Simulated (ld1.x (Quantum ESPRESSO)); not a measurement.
# An ultrasoft potential for Pr, from input to tests

Do these settings give a usable potential? It is generated, then checked for transferability, scattering, ghosts and hardness.

Program: ld1.x (Quantum ESPRESSO) 7.5. Reference atom: PBEsol, scalar-relativistic, spherical and spin-unpolarised. All values are calculated.

## Step 1: The design

Typed settings, in words:

- element: praseodymium (Pr, Z = 59)
- type: ultrasoft
- frozen core: [Kr] 4d10
- valence charge: 13
- reference configuration: 4f3 5s2 5p6 5d0 6s1.5 6p0.5
- partial waves: 5s (bound): rcut 1.95, rcutus 2.10 bohr; 6s (bound): rcut 1.95, rcutus 2.10 bohr; 5p (bound): rcut 2.90, rcutus 3.05 bohr; 6p (bound): rcut 2.90, rcutus 3.05 bohr; 5d (bound, empty): rcut 2.40, rcutus 3.05 bohr; 5d channel at 3.45 Ry: rcut 2.40, rcutus 3.05 bohr; 4f (bound): rcut 1.10, rcutus 1.15 bohr; 4f channel at 2 Ry: rcut 1.10, rcutus 1.15 bohr
- local potential: all-electron potential smoothed inside 2.55 bohr (lloc = -1)
- core correction: a·sin(br)/r model core inside 0.90 bohr
- augmentation charge: PSQ, inside the norm-conserving radii

The nodes and maxima of the atom's own shells, from an earlier all-electron run, set the scale for the radii.

All-electron outer shells of the reference configuration (PBEsol, scalar-relativistic, ld1.x):

```tsv
shell	level (eV)	outermost node (bohr)	outermost maximum (bohr)
4p	-215.54	0.32	0.60
4d	-110.98	0.30	0.64
5s	-39.66	0.74	1.35
5p	-22.08	0.79	1.53
6s	-3.81	1.81	3.80
5d	-2.49	0.91	2.25
4f	-1.86	–	0.69
6p	-1.52	2.17	5.07
```

## Step 2: The generation run

Pr.in reads:

```
 &input
   title='Pr', zed=59., rel=1, dft='PBESOL', iswitch=3,
   config='[Xe] 4f3 5d0 6s1.5 6p0.5',
   nld=4, rlderiv=3.30, eminld=-5.0, emaxld=5.0, deld=0.02
 /
 &inputp
   pseudotype=3, tm=.true., lloc=-1, rcloc=2.55,
   nlcc=.true., rcore=0.90,
   which_augfun='PSQ', rmatch_augfun_nc=.true.,
   file_pseudopw='Pr.UPF', file_wfcaegen='ae.wfc', file_wfcncgen='nc.wfc', file_beta='beta', file_chi='chi', file_wfcusgen='us.wfc'
 /
8
5S  1  0   2.00   0.00  1.95  2.10  0.0
6S  2  0   1.50   0.00  1.95  2.10  0.0
5P  2  1   6.00   0.00  2.90  3.05  0.0
6P  3  1   0.50   0.00  2.90  3.05  0.0
5D  3  2   0.00   0.00  2.40  3.05  0.0
5D  3  2   0.00   3.45  2.40  3.05  0.0
4F  4  3   3.00   0.00  1.10  1.15  0.0
4F  4  3   0.00   2.00  1.10  1.15  0.0
 &test
   configts(1)='4f3 5s2 5p6 5d0 6s1.5 6p0.5'
 /
```

The run is started by

```console
ld1.x < Pr.in > Pr.out
```

The output, Pr.out (without the banner and most projector matrices):

```text
     Program LD1 v.7.5
     --------------------------- All-electron run ----------------------------

     Pr
     scalar relativistic calculation

     atomic number is 59.00
     dft =PBESOL   lsd =0 sic =0 latt =0  beta=0.20 tr2=1.0E-14
     Exchange-correlation= PBESOL
                           (   1   4  10   8   0   0   0)
     mesh =1255 r(mesh) =  99.23220 a.u. xmin = -7.00 dx = 0.01250
     1 Ry =  13.60569312 eV, c = 137.03599908

     n l     nl                  e(Ry)          e(Ha)          e(eV)
     1 0     1S 1( 2.00)     -3072.1967     -1536.0984    -41799.3660
     2 0     2S 1( 2.00)      -494.2974      -247.1487     -6725.2590
     2 1     2P 1( 6.00)      -442.3388      -221.1694     -6018.3266
     3 0     3S 1( 2.00)      -106.6564       -53.3282     -1451.1336
     3 1     3P 1( 6.00)       -90.2024       -45.1012     -1227.2662
     4 0     4S 1( 2.00)       -21.2179       -10.6090      -288.6845
     4 1     4P 1( 6.00)       -15.8421        -7.9210      -215.5422
     3 2     3D 1(10.00)       -67.0932       -33.5466      -912.8494
     5 0     5S 1( 2.00)        -2.9148        -1.4574       -39.6573
     5 1     5P 1( 6.00)        -1.6227        -0.8114       -22.0786
     4 2     4D 1(10.00)        -8.1568        -4.0784      -110.9793
     4 3     4F 1( 3.00)        -0.1368        -0.0684        -1.8618
     5 2     5D 1( 0.00)        -0.1830        -0.0915        -2.4899
     6 0     6S 1( 1.50)        -0.2801        -0.1401        -3.8116
     6 1     6P 1( 0.50)        -0.1117        -0.0558        -1.5193

     final scf error:  1.9E-15 reached in  34 iterations

     Etot =  -18467.708508 Ry,   -9233.854254 Ha, -251265.974638 eV

     Ekin =   19613.738620 Ry,    9806.869310 Ha,  266858.508657 eV
     Encl =  -44810.624385 Ry,  -22405.312193 Ha, -609679.604033 eV
     Eh   =    7153.737839 Ry,    3576.868919 Ha,   97331.561715 eV
     Exc  =    -424.560581 Ry,    -212.280291 Ha,   -5776.440978 eV

     normalization and overlap integrals

     s(1S/1S) =  1.000000  <r> =   0.0241  <r2> =    0.0008  r(max) =   0.0153
     s(2S/2S) =  1.000000  <r> =   0.1031  <r2> =    0.0125  r(max) =   0.0872
     s(2P/2P) =  1.000000  <r> =   0.0906  <r2> =    0.0100  r(max) =   0.0705
     s(3S/3S) =  1.000000  <r> =   0.2725  <r2> =    0.0848  r(max) =   0.2491
     s(3P/3P) =  1.000000  <r> =   0.2706  <r2> =    0.0848  r(max) =   0.2429
     s(4S/4S) =  1.000000  <r> =   0.6226  <r2> =    0.4375  r(max) =   0.5755
     s(4P/4P) =  1.000000  <r> =   0.6596  <r2> =    0.4948  r(max) =   0.6050
     s(3D/3D) =  1.000000  <r> =   0.2475  <r2> =    0.0722  r(max) =   0.2014
     s(5S/5S) =  1.000000  <r> =   1.5068  <r2> =    2.5538  r(max) =   1.3464
     s(5P/5P) =  1.000000  <r> =   1.7649  <r2> =    3.5395  r(max) =   1.5257
     s(4D/4D) =  1.000000  <r> =   0.7275  <r2> =    0.6145  r(max) =   0.6360
     s(4F/4F) =  1.000001  <r> =   1.1985  <r2> =    2.0890  r(max) =   0.6942
     s(5D/5D) =  1.000000  <r> =   3.2318  <r2> =   12.8551  r(max) =   2.2478
     s(6S/6S) =  1.000000  <r> =   4.4449  <r2> =   22.3693  r(max) =   3.7999
     s(6P/6P) =  1.000000  <r> =   6.0128  <r2> =   41.2922  r(max) =   5.0655

     ------------------------ End of All-electron run ------------------------

     --------------------- Generating US pseudopotential ---------------------

      Generating local potential from pseudized AE potential:
      Matching radius rcloc =   2.5500

      Local pseudo, rcloc= 2.579 Estimated cut-off energy=     3.76 Ry

      Computing core charge for nlcc:

       r > 0.90 : true rho core
       r < 0.90 : rho core = a sin(br)/r    a=  35.70  b=   2.90

      Integrated core pseudo-charge :  15.13
      Wfc-us  5S rcutus= 2.112  Estimated cut-off energy=    11.92 Ry
      Wfc-us  6S rcutus= 2.112  Estimated cut-off energy=    22.68 Ry
      Wfc-us  5P rcutus= 3.072  Estimated cut-off energy=     9.21 Ry
      Wfc-us  6P rcutus= 3.072  Estimated cut-off energy=    17.23 Ry
      Wfc-us  5D rcutus= 3.072  Estimated cut-off energy=    12.05 Ry
      Wfc-us  5D rcutus= 3.072  Estimated cut-off energy=    12.74 Ry
      Wfc-us  4F rcutus= 1.159  Estimated cut-off energy=   116.02 Ry
      Wfc-us  4F rcutus= 1.159  Estimated cut-off energy=   134.11 Ry

      Problem with multipole  5  2:  5  2 l3=  4     -0.0000285

     Q pseudized with Bessel functions
     Expected ecutrho=     492.4868 due to l1=  3   l2=  3

     ------------------- End of pseudopotential generation -------------------

     [... the all-electron block is printed once more ...]


     Computing logarithmic derivative in   3.29113
     Computing logarithmic derivative in   3.29113
     Computing the partial wave expansion
     R is outside the sphere for l=    0 j= 0.00
     R is outside the sphere for l=    0 j= 0.00
     R is outside the sphere for l=    1 j= 0.00
     R is outside the sphere for l=    1 j= 0.00
     R is outside the sphere for l=    2 j= 0.00
     R is outside the sphere for l=    2 j= 0.00
     R is outside the sphere for l=    3 j= 0.00
     R is outside the sphere for l=    3 j= 0.00

     ---------------------- Testing the pseudopotential ----------------------

     Pr
     scalar relativistic calculation

     atomic number is 59.00   valence charge is 13.00
     dft =PBESOL   lsd =0 sic =0 latt =0  beta=0.20 tr2=1.0E-14
     mesh =1255 r(mesh) =  99.23220 xmin = -7.00 dx = 0.01250

     n l     nl             e AE (Ry)        e PS (Ry)    De AE-PS (Ry)
     4 3     4F   1( 3.00)       -0.13684       -0.13683       -0.00001
     1 0     5S   1( 2.00)       -2.91476       -2.91475       -0.00001
     2 1     5P   1( 6.00)       -1.62274       -1.62273       -0.00001
     3 2     5D   1( 0.00)       -0.18300       -0.18300       -0.00000
     2 0     6S   1( 1.50)       -0.28014       -0.28014       -0.00000
     3 1     6P   1( 0.50)       -0.11167       -0.11166       -0.00000

     eps = 2.0E-15  iter = 14

     Etot =  -18467.708508 Ry,   -9233.854254 Ha, -251265.974638 eV
     Etotps =  -132.868438 Ry,     -66.434219 Ha,   -1807.767187 eV

     Ekin =      43.486027 Ry,      21.743014 Ha,     591.657540 eV
     Encl =    -195.579850 Ry,     -97.789925 Ha,   -2660.999418 eV
     Ehrt =      83.675161 Ry,      41.837580 Ha,    1138.458562 eV
     Ecxc =     -52.776492 Ry,     -26.388246 Ha,    -718.060754 eV
     (Ecc =     -35.048168 Ry,     -17.524084 Ha,    -476.854618 eV)
     Epseu=     -11.673284 Ry,      -5.836642 Ha,    -158.823117 eV

     ---------------------- End of pseudopotential test ----------------------
```

Wall time 5 s (1 thread, shared host). (Generation and the later configuration tests together.)

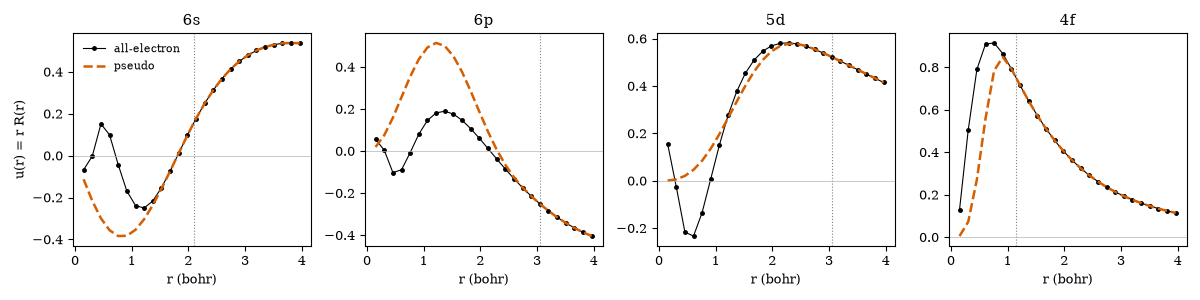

Bound waves of the atom and their pseudo partners (6s, 6p, 5d, 4f), with the matching radii dotted. The curves join 26 sampled radii, too few to resolve the innermost nodes.

## Step 3: Testing the new file in other configurations

Pr.test.in reads:

```
 &input
   title='Pr', zed=59., rel=1, dft='PBESOL', iswitch=2,
   config='[Xe] 4f3 5d0 6s1.5 6p0.5'
 /
 &test
   file_pseudo='Pr.UPF', nconf=8,
   configts(1)='4f3 5s2 5p6 5d0 6s1.5 6p0.5',
   configts(2)='4f3 5s2 5p6 5d0 6s2 6p0',
   configts(3)='4f3 5s2 5p6 5d0 6s1 6p0',
   configts(4)='4f3 5s2 5p6 5d0 6s0 6p0',
   configts(5)='4f3 5s2 5p5 5d0 6s2 6p0',
   configts(6)='4f3 5s2 5p6 5d0.5 6s1.5 6p0',
   configts(7)='4f3 5s2 5p6 5d0 6s1 6p1',
   configts(8)='4f3 5s2 5p6 5d0 6s0 6p2'
 /
```

The run is started by

```console
ld1.x < Pr.test.in > Pr.test.out
```

Pr.test.out, the pseudopotential blocks:

```text
     ---------------------- Testing the pseudopotential ----------------------

     Pr
     scalar relativistic calculation

     atomic number is 59.00   valence charge is 13.00
     dft =PBESOL   lsd =0 sic =0 latt =0  beta=0.20 tr2=1.0E-14
     mesh =1255 r(mesh) =  99.23220 xmin = -7.00 dx = 0.01250

     n l     nl             e AE (Ry)        e PS (Ry)    De AE-PS (Ry)
     4 3     4F   1( 3.00)       -0.13684       -0.13683       -0.00001
     1 0     5S   1( 2.00)       -2.91476       -2.91475       -0.00001
     2 1     5P   1( 6.00)       -1.62274       -1.62273       -0.00001
     3 2     5D   1( 0.00)       -0.18300       -0.18300       -0.00000
     2 0     6S   1( 1.50)       -0.28014       -0.28014       -0.00000
     3 1     6P   1( 0.50)       -0.11167       -0.11166       -0.00000

     eps = 5.8E-15  iter = 11

     Etot =  -18467.708507 Ry,   -9233.854254 Ha, -251265.974632 eV
     Etotps =  -132.868438 Ry,     -66.434219 Ha,   -1807.767189 eV

     Ekin =      43.486027 Ry,      21.743013 Ha,     591.657537 eV
     Encl =    -195.579850 Ry,     -97.789925 Ha,   -2660.999418 eV
     Ehrt =      83.675161 Ry,      41.837580 Ha,    1138.458562 eV
     Ecxc =     -52.776492 Ry,     -26.388246 Ha,    -718.060755 eV
     (Ecc =     -35.048168 Ry,     -17.524084 Ha,    -476.854618 eV)
     Epseu=     -11.673284 Ry,      -5.836642 Ha,    -158.823116 eV

     ---------------------- End of pseudopotential test ----------------------
```

7 tests gave no usable energy difference (4f3 5s2 5p6 5d0 6s2 6p0; 4f3 5s2 5p6 5d0 6s1 6p0; 4f3 5s2 5p6 5d0 6s0 6p0; 4f3 5s2 5p5 5d0 6s2 6p0; others); the test run stopped with "negative rho".

## Step 4: Does it scatter like the atom?

Taken from the files of the generation run. The phase is arctan(r·u′/u) with u = r·R, unwrapped, with energies in Ry. A pole is an energy at which the radial function vanishes at the test radius. The pseudo phase is shifted by a multiple of π to meet the all-electron one at the reference energy. Levels narrower than the energy grid can be missing from the poles. Left out: p, where the overlap operator is not positive , so their phases aren't trusted. The last column is the largest difference on the grid between −1 and +1 Ry.

```tsv
channel	radius (bohr)	reference (Ry)	poles AE	poles PS	window around the reference with phases within 0.05 rad (Ry)	largest difference near zero (rad)
s	3.29	-0.28	-2.88, 1.90	-2.88, 1.72, 4.75	below 2.3	0.010
d	3.29	-0.18	0.43, 4.87	0.42, 4.76	below 2.0	0.008
f	3.29	-0.14	-0.09, 2.77	-0.09, 2.77	below 4.5	0.001
```

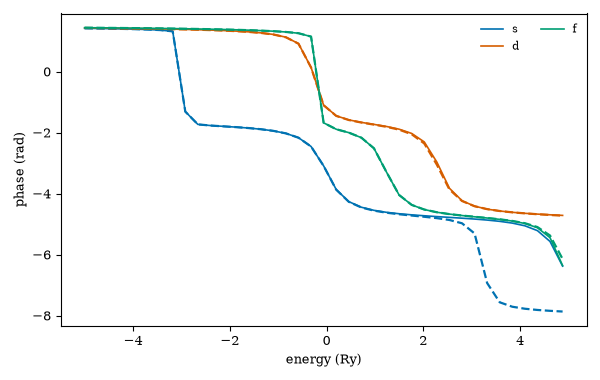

Phases by channel: all-electron solid, pseudo dashed.

## Step 5: Cutoff and ghost test in a Bessel basis

A separate test, outside the generator: the pseudo-atom's Hamiltonian at the reference potential is diagonalised in spherical Bessel functions j_l(qr) that vanish at 20 bohr, with q² up to the cutoff.

No cutoffs are read. The overlap operator is not positive in p (lowest eigenvalue -0.490), so the test is not defined there. The ghost test is not conclusive.

## Step 6: Summary of results

| quantity | value |
| --- | --- |
| cutoffs | not determined |
| bound ghosts | not determined |
| configuration tests | no usable energy difference |
| largest phase difference near zero energy, channels read | 0.010 rad |
| lowest eigenvalue of the overlap (Bessel basis) | -0.490 (p) |
| density cutoff estimated by the generator | 492 Ry |

In words: The overlap operator is not positive definite in p, so a plane-wave run would break down once the basis is large enough. The test run broke off, so later configurations gave nothing; no test gave an energy difference. No cutoffs are read. Ghosts could not be judged. Near zero energy the phases of the channels with partial waves that could be evaluated agree within 0.010 rad. All of this concerns the isolated atom, not yet a solid.
